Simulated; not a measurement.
# TiBe₂: geometry relaxation

The run: geometry relaxation of TiBe₂ (Fd-3m, 6 atoms in the cell). Method and program: DFT, LDA, PAW with the program's default frozen-core files, scalar-relativistic, no spin polarisation.

The structure was built on a prototype by a generator; it need not be a known phase. It belongs to a series of runs on one base structure; here: cell and atoms relaxed, PAW files. Figures and captions count atoms from 1; the log counts them from 0 in places.

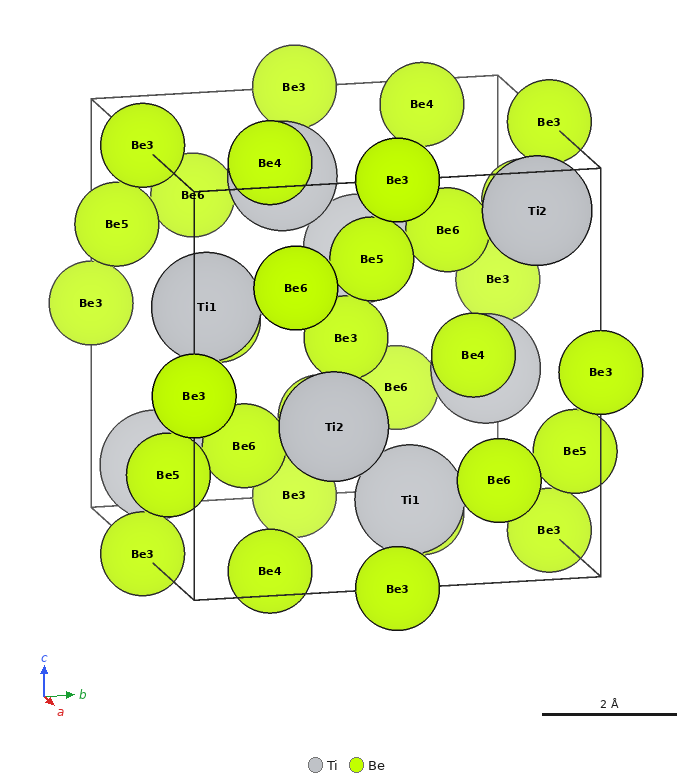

The starting structure (spheres-only view of the cell 4 times as large as that of the calculation, set on its symmetry axes, seen slightly off an axis; atoms are numbered from 1 in the order of the input). An atom can appear more than once, as a periodic image.

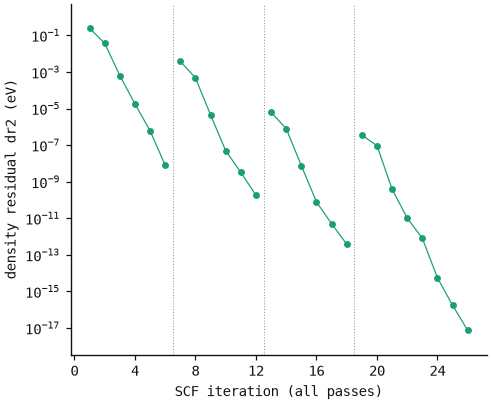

Convergence of the self-consistent field: density residual dr2 against the SCF iteration. The dotted lines part the SCF passes of the relaxation: geometry steps, rejected trials and re-solves on a re-selected basis. The passes take 6, 6, 6 and 8 iterations.

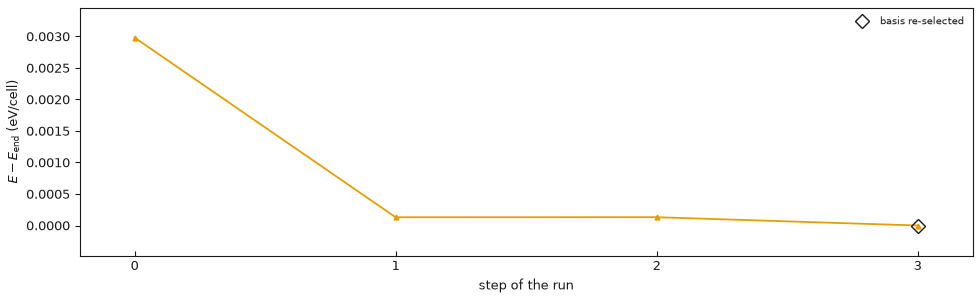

Progress of the relaxation, step by step (the first geometry is step 0 here and step 1 in the log). No atom moves by more than 0.005 Å relative to the cell. The volume changes by +1.1 %, with a = b = c 6.275 → 6.298 Å (+0.4 %). Among the contacts that change: Ti1–Ti2 2.717 → 2.727 Å, Ti1–Be3 2.602 → 2.611 Å, Be3–Be4 2.219 → 2.227 Å. The space group stays Fd-3m (No. 227). Over 2 geometry steps the energy falls by 2.8 meV per cell of the calculation. All forces vanish by symmetry, so only the cell relaxes. The pressure goes from 1.47 to 0.01 GPa. A last SCF at the same geometry on a re-selected plane-wave basis shifts the energy by −0.1 meV per cell of the calculation. (Atoms are counted from 1 in the order of the input.)

The input and output of the run follow.

The input
```yaml
crystal:
  lattice:
    - [0.0, 3.1377219199, 3.1377219199]
    - [3.1377219199, 0.0, 3.1377219199]
    - [3.1377219199, 3.1377219199, 0.0]
  atoms:
    - { symbol: Ti, position: [0.125, 0.125, 0.125] }
    - { symbol: Ti, position: [-0.125, -0.125, -0.125] }
    - { symbol: Be, position: [0.5, 0.5, 0.5] }
    - { symbol: Be, position: [0.5, 0.5, 0.0] }
    - { symbol: Be, position: [0.5, 0.0, 0.5] }
    - { symbol: Be, position: [0.0, 0.5, 0.5] }
kpoints:
  mp_grid: { grid: [9, 9, 9] }
scf:
  occupations: { method: fermi_dirac, width: 0.05 }
hamiltonian:
  xc: lda
  pseudopotentials: { kind: paw }
output:
  forces: true
  stress: true
relax:
  f_tol: 0.005
  max_steps: 50
  cell: {}
```

Launched with:
```bash
dft run input.yaml --threads 2 --pin off --max-ram 5120MiB --backend cpu --events-out ev --progress --plain --runs-dir out
```

Log
```
Engine: dft, x86_64-unknown-linux-gnu
Pseudopotentials: kind: paw
Pseudopotential: Ti, paw, valence charge 12, recommended cutoff 420 eV (normal), Ti.paw
Pseudopotential: Be, paw, valence charge 2, recommended cutoff 420 eV (normal), Be.paw
Functional definition: SPW92
  exchange = slater_x
  correlation = pw_c
Crystal: 6 atoms, lattice volume = 61.784 Å³
Basis set: ecut = 420 eV, 1243 PW (Γ)
Bands: 22, of which v1, the nominal top of the filled ones, is band 16 counted from 1 (15 counted from 0)
Symmetry: 48 space group operations
Space group: Fd-3m (ITA 227), of the structure as read, at distance tolerance 4.0e-5 Å
k-points: 35 of 729
Non-local potential: Ti, projectors of the file, l = 0: 3, l = 1: 2, l = 2: 3, l = 3: 1
Non-local potential: Be, projectors of the file, l = 0: 2, l = 1: 2, l = 2: 1
PAW form: soft (Blöchl's): semilocal exchange-correlation on the pseudo side does not see the compensation charge
PAW frozen core: Ti, regenerated for the run's functional, and the local potential with it (the file was generated under x = pbe(κ = 0.804, μ = 0.2195149727645171), c = pbe(β = 0.06672455060314922))
PAW frozen core: Be, regenerated for the run's functional, and the local potential with it (the file was generated under x = pbe(κ = 0.804, μ = 0.2195149727645171), c = pbe(β = 0.06672455060314922))
PAW one-centre angular grid: Ti, 590 points (default); XC on 64 Gauss nodes
PAW one-centre angular grid: Be, 110 points (default); XC on 64 Gauss nodes
Initial density: superposition of atomic densities (neutral atoms: chi_scale 0, normalization atom), corrected by the library's trained network
Initial wavefunctions: pseudopotential atomic-orbital guess
Functional: x = slater, c = lda
SCF iter   1: F=—  HF=-5254.579244 eV  |F-HF|=—  |Δ(HF+E_count)|=         —  Δρ=1.38e-2  dr2=2.47e-1  ethr=1.77e-3  ⟨swp⟩=5.3  Hψ=3468  notcnv=0
preconditioner: auto → Kerker (q_TF=auto, 2.445 Å⁻¹)  [metal: Δε(μ)=0.009 eV  Ē_g=4.447 eV  σ=0.050 eV  W_gap=0.04  n_scr=14 (ndim 8)  ℏωp=18.9 eV  f_vac=0.000  D(μ)=8.46/eV (n_scr^D=136)]
SCF iter   2: F=—  HF=-5254.545904 eV  |F-HF|=—  |Δ(HF+E_count)|=   3.33e-2  Δρ=5.60e-3  dr2=3.69e-2  ethr=7.71e-4  ⟨swp⟩=2.0  Hψ=1203  notcnv=0
SCF iter   3: F=—  HF=-5254.539772 eV  |F-HF|=—  |Δ(HF+E_count)|=   6.13e-3  Δρ=1.16e-3  dr2=6.31e-4  ethr=1.15e-4  ⟨swp⟩=2.0  Hψ=1141  notcnv=0
SCF iter   4: F=—  HF=-5254.539722 eV  |F-HF|=—  |Δ(HF+E_count)|=   5.01e-5  Δρ=2.00e-4  dr2=1.79e-5  ethr=1.97e-6  ⟨swp⟩=2.8  Hψ=1048  notcnv=0
SCF iter   5: F=—  HF=-5254.539719 eV  |F-HF|=—  |Δ(HF+E_count)|=   3.50e-6  Δρ=3.26e-5  dr2=6.10e-7  ethr=5.61e-8  ⟨swp⟩=2.0  Hψ=932  notcnv=0
SCF iter   6: F=-5254.539718 eV  HF=-5254.539718 eV  |F-HF|=4.12e-9  |Δ(HF+E_count)|=   9.25e-8  Δρ=3.15e-6  dr2=7.88e-9  ethr=3.13e-10  ⟨swp⟩=3.9  Hψ=2184  notcnv=0
SCF 1 converged in 6 iterations: F = -5254.539718 eV  dr2 = 7.88e-9
  greatest PAW one-centre occupation: 0.999 electrons in one spin orbital (limit 2), on the Ti atom at site 1 (counted from 0), in its partial waves of l = 0
relax step   1: F+E_penalty+E_count = -5254.53971845 eV  Δ(F+E_penalty+E_count) = +0.000e0 eV  max|allowed force component| = 1.465e-17 eV/Å  Δτ_max = 0.0000 Å  P = +1.468 GPa  Ω = 61.784 Å³  (6 SCF iters, dr2 threshold 1.00e-7 eV, accepted)
Crystal: 6 atoms, lattice volume = 62.414 Å³
Initial density: handed on by an earlier stage of this run
Initial wavefunctions: those handed on with the density
iter 1 solved again at ethr=1.07e-5 eV; its pass at ethr=3.10e-3 eV (dr2=3.42e-3 eV) is discarded
SCF iter   1: F=—  HF=-5254.543152 eV  |F-HF|=—  |Δ(HF+E_count)|=         —  Δρ=1.61e-3  dr2=3.75e-3  ethr=1.07e-5  ⟨swp⟩=1.0  Hψ=3691  notcnv=0
preconditioner: auto → Kerker (q_TF=auto, 2.441 Å⁻¹)  [metal: Δε(μ)=0.015 eV  Ē_g=4.503 eV  σ=0.050 eV  W_gap=0.07  n_scr=14 (ndim 8)  ℏωp=18.8 eV  f_vac=0.000  D(μ)=8.79/eV (n_scr^D=136)]
SCF iter   2: F=—  HF=-5254.542645 eV  |F-HF|=—  |Δ(HF+E_count)|=   5.07e-4  Δρ=5.39e-4  dr2=4.74e-4  ethr=1.07e-5  ⟨swp⟩=1.9  Hψ=856  notcnv=0
SCF iter   3: F=—  HF=-5254.542568 eV  |F-HF|=—  |Δ(HF+E_count)|=   7.64e-5  Δρ=1.01e-4  dr2=4.46e-6  ethr=1.48e-6  ⟨swp⟩=2.0  Hψ=956  notcnv=0
iter 4 did not close the SCF: its close was put off for the readings that it lacked (scf_convergence_deferred on its scf_iter line)
SCF iter   4: F=-5254.542569 eV  HF=-5254.542569 eV  |F-HF|=2.27e-8  |Δ(HF+E_count)|=   5.12e-7  Δρ=1.15e-5  dr2=4.90e-8  ethr=1.39e-8  ⟨swp⟩=2.2  Hψ=1276  notcnv=0
iter 5 did not close the SCF: its close was put off for the readings that it lacked (scf_convergence_deferred on its scf_iter line)
SCF iter   5: F=-5254.542569 eV  HF=-5254.542569 eV  |F-HF|=1.68e-9  |Δ(HF+E_count)|=   1.33e-8  Δρ=2.13e-6  dr2=3.23e-9  ethr=1.53e-10  ⟨swp⟩=2.2  Hψ=1091  notcnv=0
SCF iter   6: F=-5254.542569 eV  HF=-5254.542569 eV  |F-HF|=1.71e-10  |Δ(HF+E_count)|=  7.75e-10  Δρ=6.34e-7  dr2=1.81e-10  ethr=1.01e-11  ⟨swp⟩=1.0  Hψ=2286  notcnv=0
SCF 2 converged in 6 iterations: F = -5254.542569 eV  dr2 = 1.81e-10
relax step   2: F+E_penalty+E_count = -5254.54256882 eV  Δ(F+E_penalty+E_count) = -2.850e-3 eV  max|allowed force component| = 6.438e-17 eV/Å  Δτ_max = 0.0000 Å  P = +0.058 GPa  Ω = 62.414 Å³  energy of the carried Pulay correction = -1.336e-4 eV  (6 SCF iters, dr2 threshold 6.00e-7 eV, accepted)
Crystal: 6 atoms, lattice volume = 62.441 Å³
iter 1 solved again at ethr=1.82e-8 eV; its pass at ethr=3.10e-3 eV (dr2=5.82e-6 eV) is discarded
SCF iter   1: F=—  HF=-5254.542569 eV  |F-HF|=—  |Δ(HF+E_count)|=         —  Δρ=6.63e-5  dr2=6.30e-6  ethr=1.82e-8  ⟨swp⟩=1.0  Hψ=3498  notcnv=0
preconditioner: auto → Kerker (q_TF=auto, 2.441 Å⁻¹)  [metal: Δε(μ)=0.018 eV  Ē_g=4.516 eV  σ=0.050 eV  W_gap=0.09  n_scr=14 (ndim 8)  ℏωp=18.8 eV  f_vac=0.000  D(μ)=8.75/eV (n_scr^D=136)]
SCF iter   2: F=—  HF=-5254.542568 eV  |F-HF|=—  |Δ(HF+E_count)|=   8.64e-7  Δρ=2.20e-5  dr2=7.89e-7  ethr=1.82e-8  ⟨swp⟩=1.9  Hψ=864  notcnv=0
iter 3 did not close the SCF: its close was put off for the readings that it lacked (scf_convergence_deferred on its scf_iter line)
SCF iter   3: F=-5254.542568 eV  HF=-5254.542568 eV  |F-HF|=1.95e-9  |Δ(HF+E_count)|=   1.18e-7  Δρ=4.19e-6  dr2=7.53e-9  ethr=2.46e-9  ⟨swp⟩=2.0  Hψ=954  notcnv=0
iter 4 did not close the SCF: its close was put off for the readings that it lacked (scf_convergence_deferred on its scf_iter line)
SCF iter   4: F=-5254.542568 eV  HF=-5254.542568 eV  |F-HF|=3.64e-11  |Δ(HF+E_count)|=  8.39e-10  Δρ=4.62e-7  dr2=7.88e-11  ethr=2.35e-11  ⟨swp⟩=2.0  Hψ=1276  notcnv=0
iter 5 did not close the SCF: its close was put off for the readings that it lacked (scf_convergence_deferred on its scf_iter line)
SCF iter   5: F=-5254.542568 eV  HF=-5254.542568 eV  |F-HF|=2.73e-12  |Δ(HF+E_count)|=  2.46e-11  Δρ=9.05e-8  dr2=5.04e-12  ethr=1.00e-12  ⟨swp⟩=1.0  Hψ=770  notcnv=0
SCF iter   6: F=-5254.542568 eV  HF=-5254.542568 eV  |F-HF|=1.82e-12  |Δ(HF+E_count)|=  9.09e-13  Δρ=2.89e-8  dr2=3.86e-13  ethr=1.00e-12  ⟨swp⟩=1.0  Hψ=1680  notcnv=0
SCF 3 converged in 6 iterations: F = -5254.542568 eV  dr2 = 3.86e-13
relax step   3: F+E_penalty+E_count = -5254.54256808 eV  Δ(F+E_penalty+E_count) = +7.445e-7 eV  max|allowed force component| = 6.669e-17 eV/Å  Δτ_max = 0.0000 Å  P = +0.001 GPa  Ω = 62.441 Å³  energy of the carried Pulay correction = -1.391e-4 eV  (6 SCF iters, dr2 threshold 8.32e-9 eV, accepted)
Initial wavefunctions: pseudopotential atomic-orbital guess (no wavefunctions were taken with the density)
iter 1 solved again at ethr=1.01e-7 eV; its pass at ethr=3.10e-3 eV (dr2=3.22e-5 eV) is discarded
SCF iter   1: F=—  HF=-5254.542691 eV  |F-HF|=—  |Δ(HF+E_count)|=         —  Δρ=1.65e-4  dr2=3.53e-7  ethr=1.01e-7  ⟨swp⟩=2.1  Hψ=5143  notcnv=0
preconditioner: auto → Kerker (q_TF=auto, 2.441 Å⁻¹)  [metal: Δε(μ)=0.017 eV  Ē_g=4.516 eV  σ=0.050 eV  W_gap=0.09  n_scr=14 (ndim 8)  ℏωp=18.8 eV  f_vac=0.000  D(μ)=8.75/eV (n_scr^D=136)]
SCF iter   2: F=—  HF=-5254.542698 eV  |F-HF|=—  |Δ(HF+E_count)|=   6.69e-6  Δρ=8.36e-5  dr2=9.38e-8  ethr=1.10e-9  ⟨swp⟩=1.0  Hψ=770  notcnv=0
SCF iter   3: F=—  HF=-5254.542700 eV  |F-HF|=—  |Δ(HF+E_count)|=   2.35e-6  Δρ=9.10e-7  dr2=3.88e-10  ethr=2.93e-10  ⟨swp⟩=1.0  Hψ=770  notcnv=0
iter 4 did not close the SCF: its close was put off for the readings that it lacked (scf_convergence_deferred on its scf_iter line)
SCF iter   4: F=-5254.542700 eV  HF=-5254.542700 eV  |F-HF|=9.09e-13  |Δ(HF+E_count)|=  9.64e-11  Δρ=1.24e-7  dr2=1.03e-11  ethr=1.21e-12  ⟨swp⟩=2.1  Hψ=1019  notcnv=0
iter 5 did not close the SCF: its close was put off for the readings that it lacked (scf_convergence_deferred on its scf_iter line)
SCF iter   5: F=-5254.542700 eV  HF=-5254.542700 eV  |F-HF|=9.09e-13  |Δ(HF+E_count)|=  2.73e-12  Δρ=2.27e-8  dr2=7.96e-13  ethr=1.00e-12  ⟨swp⟩=1.0  Hψ=770  notcnv=0
iter 6 did not close the SCF: its close was put off for the readings that it lacked (scf_convergence_deferred on its scf_iter line)
SCF iter   6: F=-5254.542700 eV  HF=-5254.542700 eV  |F-HF|=1.82e-12  |Δ(HF+E_count)|=  2.73e-12  Δρ=3.03e-9  dr2=5.55e-15  ethr=1.00e-12  ⟨swp⟩=1.0  Hψ=770  notcnv=0
iter 7 did not close the SCF: its close was put off for the readings that it lacked (scf_convergence_deferred on its scf_iter line)
SCF iter   7: F=-5254.542700 eV  HF=-5254.542700 eV  |F-HF|=9.09e-13  |Δ(HF+E_count)|=  9.09e-13  Δρ=6.88e-10  dr2=1.73e-16  ethr=1.00e-12  ⟨swp⟩=1.0  Hψ=770  notcnv=0
SCF iter   8: F=-5254.542700 eV  HF=-5254.542700 eV  |F-HF|=9.09e-13  |Δ(HF+E_count)|=    0.00e0  Δρ=1.21e-10  dr2=7.43e-18  ethr=1.00e-12  ⟨swp⟩=1.0  Hψ=1680  notcnv=0
SCF 4 converged in 8 iterations: F = -5254.542700 eV  dr2 = 7.43e-18
relax step   4: F+E_penalty+E_count = -5254.54270018 eV  Δ(F+E_penalty+E_count) = -1.321e-4 eV  max|allowed force component| = 7.401e-17 eV/Å  Δτ_max = 0.0000 Å  P = +0.006 GPa  Ω = 62.441 Å³  stress off target by 6.21e-3 GPa  SCF on the basis re-selected at this cell (its energy is not comparable with the rows above)  (8 SCF iters)
basis re-selected at this cell: Δ(F+E_penalty+E_count) = -1.321e-4 eV, ΔP = +0.006 GPa vs the last step (what re-selecting the basis moved, of the pressure what is left beyond the Pulay correction that the steps carried, after the strain that the cell walked since its last selection, with what the two solves' SCF thresholds leave and, on support functions, any second-order correction that the steps lacked; it is no measure of the basis error at this ecutwfc). This SCF's stress stands 6.21e-3 GPa from its target on what of the cell is left free (relax.cell.stress_tol is 5.00e-2 GPa) and its largest allowed force component is 7.40e-17 eV/Å (relax.f_tol is 5.00e-3 eV/Å): within both
SCF converged after 8 iterations
Free energy (F): -5254.542700 eV
Harris-Foulkes:  -5254.542700 eV  (|F-HF|=9.09e-13)
Internal energy: -5254.472940 eV  (E = F + TS)
E sigma→0 (E₀):  -5254.507820 eV
Entropy (-TS):   -0.069761 eV (-11.627 meV/atom)
Fermi energy:    10.559166 eV
--- Per-component energies (eV) ---
  E_band       = -311.812362
  E_kinetic    = 633.001198
  E_local      = -2057.722308  (includes V_loc(G=0)·N_el)
  E_nonlocal   = 43.495977
  E_hartree    = 874.418250
  E_xc         = -273.743598
  E_vxc        = -329.162192  (∫ρ·V_xc dr)
  E_paw        = -2219.124225  (= ΣΔE_a)
  E_vpaw       = -350.261727  (= ΣTr[D̂ρ^β])
  E_aug_tail   = 0.000191  (compensation charges beyond the density's cutoff)
  E_ewald      = -2255.571474
  E_core_change = 0.773049  (= ΣΔE_core)
  E_smearing   = -0.069761  (= −TS)
  E_closure    = 0.000000  (closes the sum)
  Σ components = -5254.542700   (vs F -5254.542700, Δ=0.00e0)
--- Forces (eV/Å), atoms counted from 1 ---
  atom   1  Ti     0.00000000     0.00000000     0.00000000
  atom   2  Ti    -0.00000000    -0.00000000    -0.00000000
  atom   3  Be     0.00000000    -0.00000000     0.00000000
  atom   4  Be     0.00000000    -0.00000000     0.00000000
  atom   5  Be    -0.00000000    -0.00000000    -0.00000000
  atom   6  Be    -0.00000000     0.00000000     0.00000000
  max |Σ_I F_I| component: 1.39e-17 eV/Å
--- Stress (GPa, compression-positive) ---
        0.006206      -0.000000      -0.000000
       -0.000000       0.006206      -0.000000
       -0.000000      -0.000000       0.006206
  P = ⅓ Tr σ = 0.0062 GPa (0.062 kbar)
--- Relaxed structure (3 steps of the walk, 3 accepted, 1 SCFs on fresh bases) ---
  F+E_penalty+E_count = -5254.54270018 eV   max|allowed force component| = 7.401e-17 eV/Å   (the final SCF, on the basis selected at the relaxed cell)
  cell:  # Å, volume = 62.4406 Å³
    - [-9.55382256167923e-35, 3.148803627101757, 3.148803627101757]
    - [3.148803627101757, -3.885221175082887e-34, 3.148803627101757]
    - [3.148803627101757, 3.148803627101757, -4.203681927138861e-34]
  atoms:
    - { symbol: Ti, position: [0.125, 0.125, 0.125] }
    - { symbol: Ti, position: [-0.125, -0.125, -0.125] }
    - { symbol: Be, position: [0.5, 0.5, 0.5] }
    - { symbol: Be, position: [0.5, 0.5, 0.0] }
    - { symbol: Be, position: [0.5, 0.0, 0.5] }
    - { symbol: Be, position: [0.0, 0.5, 0.5] }
```

Trajectory as extended XYZ (Å, eV, eV/Å), 4 frames, from step=1 to step=4
```
6
Lattice="0.0000 3.1377 3.1377 3.1377 0.0000 3.1377 3.1377 3.1377 0.0000" Properties=species:S:1:pos:R:3:forces:R:3 step=1 energy=-5254.53972 pressure_GPa=1.47
Ti    0.7844    0.7844    0.7844    0.0000   0.0000   0.0000
Ti   -0.7844   -0.7844   -0.7844    0.0000   0.0000   0.0000
Be    3.1377    3.1377    3.1377    0.0000   0.0000   0.0000
Be    1.5689    1.5689    3.1377    0.0000   0.0000   0.0000
Be    1.5689    3.1377    1.5689    0.0000   0.0000   0.0000
Be    3.1377    1.5689    1.5689    0.0000   0.0000   0.0000
6
Lattice="0.0000 3.1484 3.1484 3.1484 0.0000 3.1484 3.1484 3.1484 0.0000" Properties=species:S:1:pos:R:3:forces:R:3 step=2 energy=-5254.54257 pressure_GPa=0.06
Ti    0.7871    0.7871    0.7871    0.0000   0.0000   0.0000
Ti   -0.7871   -0.7871   -0.7871    0.0000   0.0000   0.0000
Be    3.1484    3.1484    3.1484    0.0000   0.0000   0.0000
Be    1.5742    1.5742    3.1484    0.0000   0.0000   0.0000
Be    1.5742    3.1484    1.5742    0.0000   0.0000   0.0000
Be    3.1484    1.5742    1.5742    0.0000   0.0000   0.0000
6
Lattice="0.0000 3.1488 3.1488 3.1488 0.0000 3.1488 3.1488 3.1488 0.0000" Properties=species:S:1:pos:R:3:forces:R:3 step=3 energy=-5254.54257 pressure_GPa=0.00
Ti    0.7872    0.7872    0.7872    0.0000   0.0000   0.0000
Ti   -0.7872   -0.7872   -0.7872    0.0000   0.0000   0.0000
Be    3.1488    3.1488    3.1488    0.0000   0.0000   0.0000
Be    1.5744    1.5744    3.1488    0.0000   0.0000   0.0000
Be    1.5744    3.1488    1.5744    0.0000   0.0000   0.0000
Be    3.1488    1.5744    1.5744    0.0000   0.0000   0.0000
6
Lattice="0.0000 3.1488 3.1488 3.1488 0.0000 3.1488 3.1488 3.1488 0.0000" Properties=species:S:1:pos:R:3:forces:R:3 step=4 energy=-5254.54270 pressure_GPa=0.01
Ti    0.7872    0.7872    0.7872    0.0000   0.0000   0.0000
Ti   -0.7872   -0.7872   -0.7872    0.0000   0.0000   0.0000
Be    3.1488    3.1488    3.1488    0.0000   0.0000   0.0000
Be    1.5744    1.5744    3.1488    0.0000   0.0000   0.0000
Be    1.5744    3.1488    1.5744    0.0000   0.0000   0.0000
Be    3.1488    1.5744    1.5744    0.0000   0.0000   0.0000
```

Summary

```csv
quantity,value
outcome,converged
space group (tolerance 0.01 Å),Fd-3m (227)
electrons treated,32
free energy,−5254.5427 eV
Fermi energy,10.559 eV
pressure,0.01 GPa
final volume,62.44 Å³
largest force (length of the vector) at the end,under 0.001 eV/Å
final cell,"a = 4.453 Å, b = 4.453 Å, c = 4.453 Å, α = 60.00°, β = 60.00°, γ = 60.00°"
hardware,"2 threads of Intel Xeon (Granite Rapids), 32 GiB of memory available, shared host"
wall time,2.7 s (CPU time 5.1 s)
peak memory,0.42 GiB
```
